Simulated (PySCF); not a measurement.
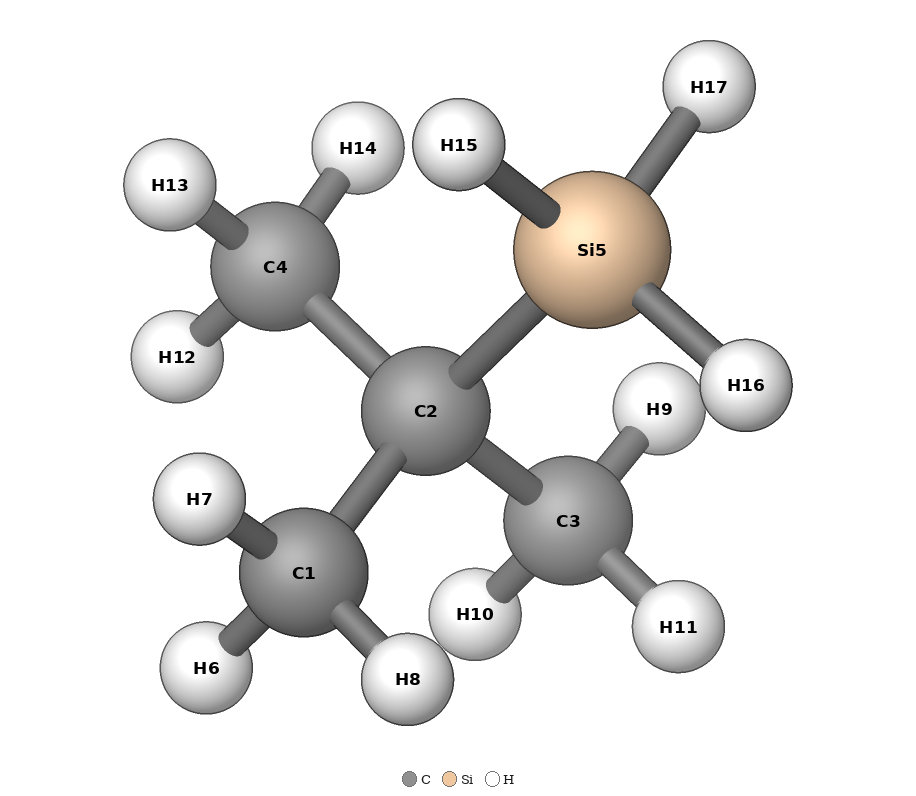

The geometry was computed by an optimisation with PBE0-D3(BJ)/def2-SVP. No frequency run is at hand to confirm it as a minimum. Properties computed with B3LYP/pcJ-1 indirect spin-spin coupling, non-relativistic, gas phase (PySCF 2.14.0). Isotopes: 13C, 1H, 29Si.

Give the spin–spin coupling constants of these pairs, with the number of bonds between them: C2/Si5, Si5/H17, Si5/H15, C3/Si5, Si5/H7, Si5/H8, Si5/H9, Si5/H10, Si5/H11, Si5/H6, Si5/H14, Si5/H12.

| pair | bonds apart | J (Hz) |
| --- | --- | --- |
| C2, Si5 | 1 | −54.9 |
| Si5, H17 | 1 | −202.5 |
| Si5, H15 | 1 | −202.3 |
| C3, Si5 | 2 | −1.7 |
| Si5, H7 | 3 | −3.5 |
| Si5, H8 | 3 | −3.4 |
| Si5, H9 | 3 | −3.5 |
| Si5, H10 | 3 | −18.1 |
| Si5, H11 | 3 | −3.5 |
| Si5, H6 | 3 | −18.2 |
| Si5, H14 | 3 | −3.5 |
| Si5, H12 | 3 | −18.1 |

Cost: the B3LYP/pcJ-1 indirect spin-spin coupling run behind this (17 atoms in its input) needed 67 s of wall time on one thread (processor not recorded).
